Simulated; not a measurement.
# The potential across W₂CO₂ MXene under honeycomb AlN

W₂CO₂ MXene under honeycomb AlN between vacuum on both sides (RPBE-D3(BJ), 18 × 18 k-points in the plane). The curve is the electrostatic potential energy of an electron, averaged over planes parallel to the surface; zero is the Fermi level.

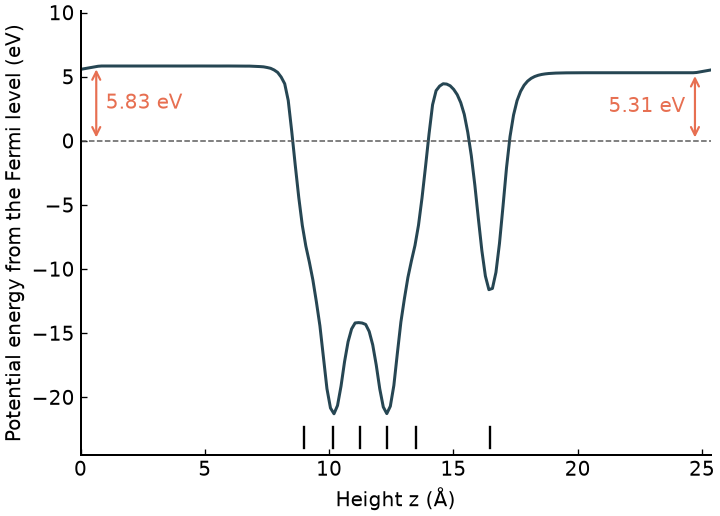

Away from the layers the potential is flat, and its height above the Fermi level is the work function: 5.31 eV on the upper face and 5.83 eV on the lower one. The difference of 0.52 eV is the step that the slab's dipole makes between its two sides. The kink at the cell's edge is the counter-step of the dipole correction. The ticks at the foot mark the six atomic layers, 7.5 Å from the first to the last. Near the atoms the curve depends on how their cores are smoothed; only its flat parts count here. Both sheets share one cell in the plane, so at least one of them is strained.

Values given without a source come from calculations.

Measured cost: 65 s on 4 threads of Arm Neoverse N1, shared host (SCF, bands and DOS, RPBE-D3(BJ), AlW2CNO2, 7 atoms, k-mesh 18×18×1, cutoff 420 eV).
